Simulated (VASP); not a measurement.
# Barium: structure and properties in VASP, part 2 of 3

What structure does Barium take at this level, and what are its properties? Left out of this account: 1 further run (phonons: it ended without a result to show). The start is a cell from a database of measured crystal structures.

VASP 6.6.1; rev-vdW-DF2; plane waves and PAW (Ba_sv).

Still holding for the runs below: The k-mesh is coarse for a metal.

So far. Step 2 (Full relaxation (rev-vdW-DF2)): It ends with forces that vanish by symmetry and a pressure of -0.03 GPa. The volume lies -5.0 % from that of the database's start, which holds the thermal and zero-point expansion of its experiment. Step 3 (Second relaxation): It ends with forces that vanish by symmetry and a pressure of -0.02 GPa. The volume moved by under 0.01 %: the run met its threshold at the first step. The relaxed cell has a = 4.939 Å (conventional setting).

## 4. Single point with fields (rev-vdW-DF2)

The relaxed cell gets a fresh self-consistent run, on a basis set for its own volume, to fix the density and to check the remaining stress.

The input, INCAR:

```
SYSTEM = Ba
PREC = Accurate
ENCUT = 400
EDIFF = 1E-06
NELM = 100
ISMEAR = 1
SIGMA = 0.2
LREAL = .FALSE.
ALGO = Normal
GGA = MK
AGGAC = 0
LUSE_VDW = .TRUE.
PARAM1 = 0.1234
PARAM2 = 0.711357
ZAB_VDW = -1.8867
LASPH = .TRUE.
NBANDS = 11
LORBIT = 11
LWAVE = .FALSE.
LCHARG = .TRUE.
ISIF = 2
LELF = .TRUE.
LVHAR = .TRUE.
```

The input, POSCAR:

```
Ba
1.0
   -2.4696909695      2.4696909695      2.4696909695
    2.4696909695     -2.4696909695      2.4696909695
    2.4696909695      2.4696909695     -2.4696909695
Ba
1
Direct
    0.0000000000      0.0000000000      0.0000000000
```

The input, KPOINTS:

```
Automatic mesh
0
Gamma
6 6 6
0 0 0
```

The projector-augmented-wave data sets are Ba_sv (PBE family, release 64).

Command:

```sh
$ mpirun -np 2 vasp_std
```

The log of the run:

```text
[banner, memory and clock lines left out]
running    2 mpi-ranks, on    1 nodes
 distrk:  each k-point on    2 cores,    1 groups
 distr:  one band on    1 cores,    2 groups

 POSCAR found type information on POSCAR Ba
 POSCAR found :  1 types and       1 ions
 [... a notice as in an earlier step ...]

 [... a notice as in an earlier step ...]

 LDA part: xc-table for (Slater+PW92), standard interpolation
|                                                                             |
|           W    W    AA    RRRRR   N    N  II  N    N   GGGG   !!!           |
|           W    W   A  A   R    R  NN   N  II  NN   N  G    G  !!!           |
|           W    W  A    A  R    R  N N  N  II  N N  N  G       !!!           |
|           W WW W  AAAAAA  RRRRR   N  N N  II  N  N N  G  GGG   !            |
|           WW  WW  A    A  R   R   N   NN  II  N   NN  G    G                |
|           W    W  A    A  R    R  N    N  II  N    N   GGGG   !!!           |
|                                                                             |
|     The number of bands has been changed from the values supplied in        |
|     The orbitals not found in the WAVECAR file will be initialized with     |
|     random numbers, which is usually adequate. For correlated               |
|     calculations, however, you should redo the groundstate calculation.     |
|     I found NBANDS = 11. Now, NBANDS = 12.                                  |
|                                                                             |

 POSCAR, INCAR and KPOINTS ok, starting setup
 FFT: planning ... GRIDC
 FFT: planning ... GRID_SOFT
 FFT: planning ... GRID
 WAVECAR not read
 entering main loop
       N       E                     dE             d eps       ncg     rms          rms(c)
DAV:   1     0.466228825234E+02    0.46623E+02   -0.37796E+03   384   0.563E+02
DAV:   2     0.210251385066E+01   -0.44520E+02   -0.43203E+02   464   0.123E+02
DAV:   3     0.754249210892E-01   -0.20271E+01   -0.20171E+01   496   0.242E+01
DAV:   4     0.150336284355E-01   -0.60391E-01   -0.60346E-01   444   0.432E+00
DAV:   5     0.131599321643E-01   -0.18737E-02   -0.18736E-02   524   0.600E-01    0.175E+00
DAV:   6     0.124538673980E-01   -0.70606E-03   -0.31557E-03   448   0.488E-01    0.105E+00
DAV:   7     0.981911318411E-02   -0.26348E-02   -0.88709E-03   436   0.857E-01    0.569E-02
DAV:   8     0.943212312654E-02   -0.38699E-03   -0.57113E-04   468   0.165E-01    0.376E-02
DAV:   9     0.943316035978E-02    0.10372E-05   -0.13690E-05   504   0.255E-02    0.564E-03
DAV:  10     0.943228002359E-02   -0.88034E-06   -0.45232E-06   464   0.140E-02
   1 F= 0.94322800E-02 E0= 0.11719739E-01  d E =-.686238E-02
```

Wall time 13 s (2 MPI ranks of Intel Xeon Platinum 8375C at 2.90GHz (Ice Lake), shared host); peak memory 0.47 GiB; 24 s of CPU time.

From OUTCAR (step 4):

```text
The static configuration has the point symmetry O_h .

 Found     16 irreducible k-points:

   k-points           NKPTS =     16   k-points in BZ     NKDIM =     16   number of bands    NBANDS=     12

   NELECT =      10.0000    total number of electrons

 E-fermi :   1.7523

 k-point     1 :       0.0000    0.0000    0.0000
  band No.  band energies     occupation
      1     -27.0999      2.00000
      2     -12.0004      2.00000
      3     -12.0004      2.00000
      4     -12.0004      2.00000
      5      -1.0513      2.00000
      6       3.5938     -0.00000
      7       3.5938     -0.00000
      8       3.5938     -0.00000
      9       5.0381     -0.00000
     10       5.0381     -0.00000
    ...

 k-point     3 :       0.3333    0.0000    0.0000
  band No.  band energies     occupation
      1     -27.0606      2.00000
      2     -12.4077      2.00000
      3     -12.1286      2.00000
      4     -12.0037      2.00000
      5       0.4984      2.00000
      6       2.6355     -0.00000
      7       2.7526     -0.00000
      8       4.9911     -0.00000
      9       5.2677     -0.00000
     10       5.6724     -0.00000
    ...

Total vdW correction in eV:      1.4460679

  Total       -0.0089745     -0.0089745     -0.0089745      0.0000000      0.0000000     -0.0000000
  in kB       -0.2386348     -0.2386348     -0.2386348      0.0000000      0.0000000     -0.0000000
  external PRESSURE =      -0.2386348 kB  Pullay stress =       0.0000000 kB

 POSITION                                       TOTAL-FORCE (eV/Angst)
 -----------------------------------------------------------------------------------
      0.00000      0.00000      0.00000         0.000000      0.000000     -0.000000
 -----------------------------------------------------------------------------------
    total drift:                               -0.000000     -0.000000      0.000000

  FREE ENERGIE OF THE ION-ELECTRON SYSTEM (eV)
  ---------------------------------------------------
  free  energy   TOTEN  =         0.0094322800 eV

  energy  without entropy=        0.0162946557  energy(sigma->0) =        0.01171974

Total vdW correction in eV:      1.4460788

[... 12 parts as in an earlier step ...]

[... 1 further part left out ...]
```

Numbers from this step:

```
SCF cycles : 10
bands      : 12
pressure   : -0.02386 GPa
```

Valence electrons inside each PAW sphere by angular momentum. Sphere charges, by row:

```
atom  s (e)  p (e)  d (e)  tot (e)
 Ba1  2.072  5.535  0.291    7.898
```

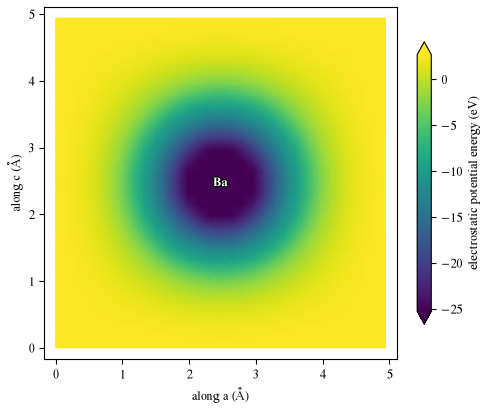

Electrostatic potential energy in the ac plane of the conventional cell at fractional y = 0.000, with atoms of Ba within 0.2 Å of it. With pseudopotentials it is smooth inside the atoms' cores, unlike the true potential. The map starts off the cell's origin, so that atoms lie inside it.

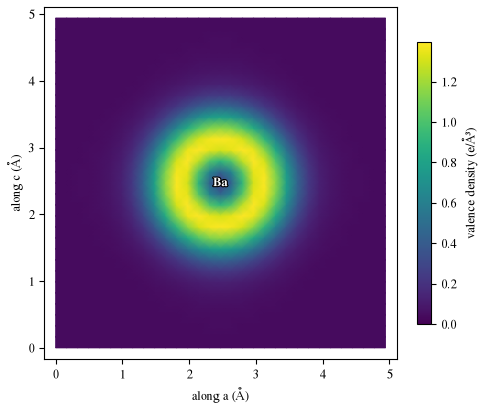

Valence density in the ac plane of the conventional cell at fractional y = 0.000, with atoms of Ba within 0.2 Å of it. It is the smooth field of the valence electrons, not physical close to the nuclei. The map starts off the cell's origin, so that atoms lie inside it.

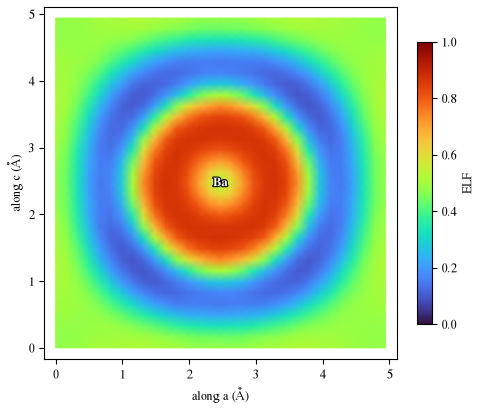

ELF in the ac plane of the conventional cell at fractional y = 0.000, with atoms of Ba within 0.2 Å of it. It is the smooth field of the valence electrons, not physical close to the nuclei. The map starts off the cell's origin, so that atoms lie inside it.

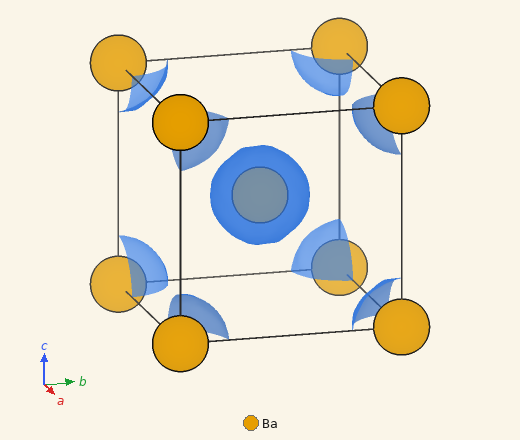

Surface of ELF = 0.79.

In this run the pressure is -0.02 GPa, small enough to go on.

## 5. Bands along the symmetry lines (rev-vdW-DF2)

The mesh alone shows little of the dispersion and can miss band extrema, so KPOINTS_OPT adds a path through the symmetry points after the self-consistent cycle.

Changes to INCAR since step 4:

```diff
@@ -16,8 +16,6 @@
 LASPH = .TRUE.
-NBANDS = 11
+NBANDS = 16
 LORBIT = 11
 LWAVE = .FALSE.
-LCHARG = .TRUE.
-ISIF = 2
-LELF = .TRUE.
-LVHAR = .TRUE.
+LCHARG = .FALSE.
+KPAR = 2
```

POSCAR is that of step 4.

KPOINTS is that of step 4.

The input, KPOINTS_OPT:

```
Line mode
16
Line-mode
Reciprocal
  0.00000000   0.00000000   0.00000000 GAMMA
  0.50000000  -0.50000000   0.50000000 H

  0.50000000  -0.50000000   0.50000000 H
  0.00000000   0.00000000   0.50000000 N

  0.00000000   0.00000000   0.50000000 N
  0.00000000   0.00000000   0.00000000 GAMMA

  0.00000000   0.00000000   0.00000000 GAMMA
  0.25000000   0.25000000   0.25000000 P

  0.25000000   0.25000000   0.25000000 P
  0.50000000  -0.50000000   0.50000000 H

  0.25000000   0.25000000   0.25000000 P
  0.00000000   0.00000000   0.50000000 N
```

Command:

```sh
$ mpirun -np 2 vasp_std
```

The log of the run:

```text
[... set-up lines as in an earlier step ...]
 entering main loop
       N       E                     dE             d eps       ncg     rms          rms(c)
DAV:   1     0.443092383476E+02    0.44309E+02   -0.35857E+03   512   0.426E+02
DAV:   2     0.165361876343E+01   -0.42656E+02   -0.40621E+02   704   0.106E+02
DAV:   3     0.438976182298E-01   -0.16097E+01   -0.16015E+01   624   0.184E+01
DAV:   4     0.137161169714E-01   -0.30182E-01   -0.30171E-01   720   0.236E+00
DAV:   5     0.131471280320E-01   -0.56899E-03   -0.56898E-03   576   0.273E-01    0.175E+00
DAV:   6     0.124553170161E-01   -0.69181E-03   -0.29259E-03   672   0.366E-01    0.105E+00
DAV:   7     0.982090696402E-02   -0.26344E-02   -0.83679E-03   608   0.643E-01    0.569E-02
DAV:   8     0.942791003376E-02   -0.39300E-03   -0.58541E-04   672   0.133E-01    0.384E-02
DAV:   9     0.943299849507E-02    0.50885E-05   -0.99964E-06   624   0.194E-02    0.532E-03
DAV:  10     0.943223604713E-02   -0.76245E-06   -0.38465E-06   720   0.101E-02
   1 F= 0.94322360E-02 E0= 0.11719706E-01  d E =-.686241E-02
 Start KPOINTS_OPT (optional k-point list driver)
k-point batch [1-16\96]
       N       E                     dE             ncg
DAV:   1    -0.133968034347E+04   -0.43831E+04      512
DAV:   2    -0.199839606917E+04   -0.65872E+03      712
DAV:   3    -0.202237095984E+04   -0.23975E+02      640
DAV:   4    -0.202287618639E+04   -0.50523E+00      648
DAV:   5    -0.202288284396E+04   -0.66576E-02      640
DAV:   6    -0.202288302352E+04   -0.17956E-03      632
DAV:   7    -0.202288303094E+04   -0.74203E-05      552
DAV:   8    -0.202288303125E+04   -0.30718E-06      416
[...]
k-point batch [81-96\96]
       N       E                     dE             ncg
DAV:   1    -0.130233530714E+04   -0.56208E+04      512
DAV:   2    -0.196520681264E+04   -0.66287E+03      720
DAV:   3    -0.199394243701E+04   -0.28736E+02      624
DAV:   4    -0.199428556649E+04   -0.34313E+00      656
DAV:   5    -0.199429341580E+04   -0.78493E-02      616
DAV:   6    -0.199429358178E+04   -0.16598E-03      672
DAV:   7    -0.199429358481E+04   -0.30317E-05      560
DAV:   8    -0.199429358485E+04   -0.43420E-07      440
```

It took 32 s on 2 MPI ranks; peak memory 0.61 GiB.

OUTCAR, selected parts (step 5):

```text
   k-points           NKPTS =     16   k-points in BZ     NKDIM =     16   number of bands    NBANDS=     16

   NELECT =      10.0000    total number of electrons

 E-fermi :   1.7523

 k-point     2 :       0.1667    0.0000    0.0000
  band No.  band energies     occupation
      1     -27.0869      2.00000
      2     -12.1422      2.00000
      3     -12.0438      2.00000
      4     -12.0014      2.00000
      5      -0.5295      2.00000
      6       3.2101     -0.00000
      7       3.2767     -0.00000
      8       4.1457     -0.00000
      9       4.6910     -0.00000
     10       5.0314     -0.00000
    ...

Total vdW correction in eV:      1.4460657

  Total       -0.0097246     -0.0097246     -0.0097246      0.0000000      0.0000000     -0.0000000
  in kB       -0.2585809     -0.2585809     -0.2585809      0.0000000      0.0000000     -0.0000000
  external PRESSURE =      -0.2585809 kB  Pullay stress =       0.0000000 kB

 POSITION                                       TOTAL-FORCE (eV/Angst)
 -----------------------------------------------------------------------------------
      0.00000      0.00000      0.00000         0.000000     -0.000000      0.000000
 -----------------------------------------------------------------------------------
    total drift:                               -0.000000     -0.000000      0.000000

  FREE ENERGIE OF THE ION-ELECTRON SYSTEM (eV)
  ---------------------------------------------------
  free  energy   TOTEN  =         0.0094322360 eV

  energy  without entropy=        0.0162946461  energy(sigma->0) =        0.01171971

Total vdW correction in eV:      1.4460825

[... 10 parts as in an earlier step ...]

[... 6 further parts left out ...]
```

Numbers from this step:

```
bands    : 16
pressure : -0.02586 GPa
```

Electronic bands along the path, in eV, zero at the Fermi level; # counts the bands kept:

```
    point     #1     #2    #3    #4    #5
        Γ  -2.80   1.84  1.84  1.84  3.29
        H  -0.65  -0.65  4.58  4.58  4.58
        N  -0.95   0.65  1.39  3.28  3.88
        Γ  -2.80   1.84  1.84  1.84  3.29
        P   0.54   0.54  0.54  3.98  3.98
        H  -0.65  -0.65  4.58  4.58  4.58
jump to P   0.54   0.54  0.54  3.98  3.98
        N  -0.95   0.65  1.39  3.28  3.88
```

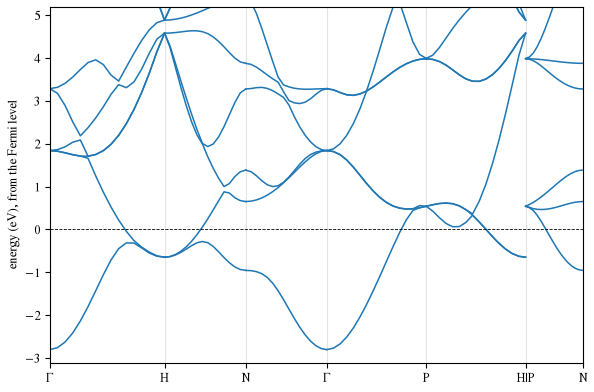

Electronic bands along the path.

There is no gap at this level.

Of the bands kept, 2 cross the Fermi level on this path.

## 6. Total and projected DOS (rev-vdW-DF2)

A density of states needs more k-points than a total energy; ISMEAR = -5 takes tetrahedra, and LORBIT projects the states on the PAW spheres. The mesh is finer than in the run before.

Changes to INCAR since step 5:

```diff
@@ -5,3 +5,3 @@
 NELM = 100
-ISMEAR = 1
+ISMEAR = -5
 SIGMA = 0.2
@@ -21 +21,2 @@
 KPAR = 2
+NEDOS = 2001
```

POSCAR is that of step 5.

The input, KPOINTS:

```
Automatic mesh
0
Gamma
9 9 9
0 0 0
```

Command:

```sh
$ mpirun -np 2 vasp_std
```

The log of the run:

```text
[... set-up lines as in an earlier step ...]
 entering main loop
       N       E                     dE             d eps       ncg     rms          rms(c)
DAV:   1     0.444230014839E+02    0.44423E+02   -0.36091E+03  1120   0.423E+02
DAV:   2     0.160989213139E+01   -0.42813E+02   -0.41283E+02  1560   0.105E+02
DAV:   3     0.300428375392E-01   -0.15798E+01   -0.15757E+01  1392   0.176E+01
DAV:   4     0.326308810588E-02   -0.26780E-01   -0.26833E-01  1440   0.212E+00
DAV:   5     0.253213871463E-02   -0.73095E-03   -0.73192E-03  1344   0.279E-01    0.174E+00
DAV:   6     0.249090983584E-02   -0.41229E-04   -0.29318E-03  1456   0.364E-01    0.104E+00
DAV:   7     0.419317033902E-03   -0.20716E-02   -0.76176E-03  1296   0.626E-01    0.521E-02
DAV:   8     0.196707625264E-04   -0.39965E-03   -0.41785E-04  1520   0.117E-01    0.358E-02
DAV:   9     0.192163122392E-05   -0.17749E-04   -0.10474E-05  1312   0.147E-02    0.476E-03
DAV:  10    -0.273820876373E-05   -0.46598E-05   -0.31183E-06  1616   0.884E-03    0.172E-03
DAV:  11    -0.434342973676E-05   -0.16052E-05   -0.19203E-07   712   0.204E-03    0.131E-03
DAV:  12    -0.416761292854E-05    0.17582E-06   -0.95335E-08   664   0.219E-03
   1 F= -.41676129E-05 E0= -.41676129E-05  d E =0.000000E+00
 -----------------------------------------------------------------------------
|                                                                             |
|           W    W    AA    RRRRR   N    N  II  N    N   GGGG   !!!           |
|           W    W   A  A   R    R  NN   N  II  NN   N  G    G  !!!           |
|           W    W  A    A  R    R  N N  N  II  N N  N  G       !!!           |
|           W WW W  AAAAAA  RRRRR   N  N N  II  N  N N  G  GGG   !            |
|           WW  WW  A    A  R   R   N   NN  II  N   NN  G    G                |
|           W    W  A    A  R    R  N    N  II  N    N   GGGG   !!!           |
|                                                                             |
|     Tetrahedron method does not include variations of the Fermi             |
|     occupations, so forces and stress will be inaccurate. We suggest        |
|     using a different smearing scheme ISMEAR = 1 or 2 for metals in         |
|     relaxations.                                                            |
|                                                                             |
 -----------------------------------------------------------------------------
```

The job ended after 33 s (2 MPI ranks; peak memory 0.62 GiB).

OUTCAR, selected parts (step 6):

```text
   k-points           NKPTS =     35   k-points in BZ     NKDIM =     35   number of bands    NBANDS=     16

   NELECT =      10.0000    total number of electrons

 E-fermi :   1.6814

 k-point     1 :       0.0000    0.0000    0.0000
  band No.  band energies     occupation
      1     -27.0965      2.00000
      2     -11.9967      2.00000
      3     -11.9967      2.00000
      4     -11.9967      2.00000
      5      -1.0527      2.00000
      6       3.5897      0.00000
      7       3.5897      0.00000
      8       3.5897      0.00000
      9       5.0443      0.00000
     10       5.0443      0.00000
    ...

Total vdW correction in eV:      1.4455720

  Total       -0.0173934     -0.0173934     -0.0173934     -0.0000000     -0.0000000     -0.0000000
  in kB       -0.4624955     -0.4624955     -0.4624955     -0.0000000     -0.0000000     -0.0000000
  external PRESSURE =      -0.4624955 kB  Pullay stress =       0.0000000 kB

 POSITION                                       TOTAL-FORCE (eV/Angst)
 -----------------------------------------------------------------------------------
      0.00000      0.00000      0.00000        -0.000000      0.000000     -0.000000
 -----------------------------------------------------------------------------------
    total drift:                               -0.000000     -0.000000      0.000000

  FREE ENERGIE OF THE ION-ELECTRON SYSTEM (eV)
  ---------------------------------------------------
  free  energy   TOTEN  =        -0.0000041676 eV

  energy  without entropy=       -0.0000041676  energy(sigma->0) =       -0.00000417

Total vdW correction in eV:      1.4455712

[... 6 parts as in an earlier step ...]

[... 10 further parts left out ...]
```

With tetrahedra the forces and stress of a metal are not exact derivatives of the energy.

This step gave:

```
SCF cycles             : 12
irreducible k-points   : 35
free energy (TOTEN)    : -4.17e-6 eV
Fermi energy           : 1.681 eV
pressure               : -0.04625 GPa
DOS at the Fermi level : 1.153 states/eV/cell
```

The density of states has structure finer than the step of the table below, so its rows give means over 1 eV, whole bins alone (the curve runs from -12.0 to 7.12 eV). Peaks (eV: height): total -0.3: 2.38, 1.1: 3.89, 3.9: 5.58, 5.2: 1.32; Ba d 0.6: 1.21, 3.9: 3.20, 6.1: 0.724; Ba p -0.2: 0.0604, 0.6: 0.130, 1.1: 0.186, 4.0: 0.0641; Ba s -0.8: 0.0908, 3.9: 0.0628, 5.3: 0.0743, 6.8: 0.128.

States under -12.0 eV and over 7.1 eV are left out. The density of states by energy, zero at the Fermi level; means over each step; values in states/eV/cell:

```
energy (eV)    total     Ba d     Ba p     Ba s
         -4        0        0        0        0
         -3  0.00696        0   6.0e-5   8.6e-4
         -2    0.212  0.00303  0.00576   0.0236
         -1    0.857   0.0957   0.0259   0.0618
          0     1.36    0.311   0.0369   0.0319
          1     3.04    0.950    0.106  0.00630
          2    0.810    0.337   0.0122  0.00606
          3     1.87    0.914   0.0194   0.0125
          4     2.55     1.36   0.0402   0.0314
          5     1.08    0.500   0.0264   0.0529
          6     1.01    0.419   0.0260   0.0640
```

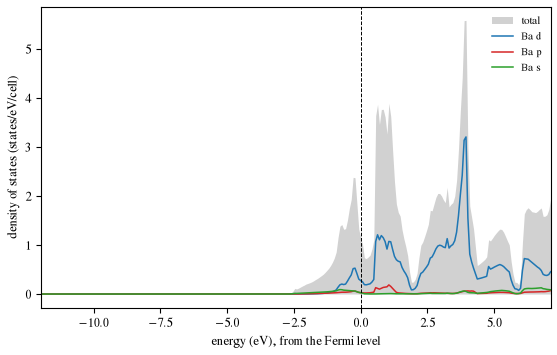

Density of states, plotted against energy.

The finer mesh and the other smearing move the Fermi level by -0.07 eV from the 6×6×6 run, one measure of the sampling error in the zero of the bands above.

(Part 2 of 3 ends here.)

[Lines on the potential files, build, host, timing and source positions are cut from VASP's logs without a mark.]

[Logs are printed without paths, hosts, clocks, repeated set-up lines and the standing remarks that a program may print on its own settings, such as how far it seeks lower states.]

[Hosts, paths, dates, database ids (printed as entryN), source tags and the programs' standing remarks are cut or masked in the printed files.]

[A measured line is paired with the nearest computed mode of its activity, which favours agreement.]

[In band tables of VASP the shares of atoms and orbitals are scaled to a sum of 1 inside the atoms' spheres.]
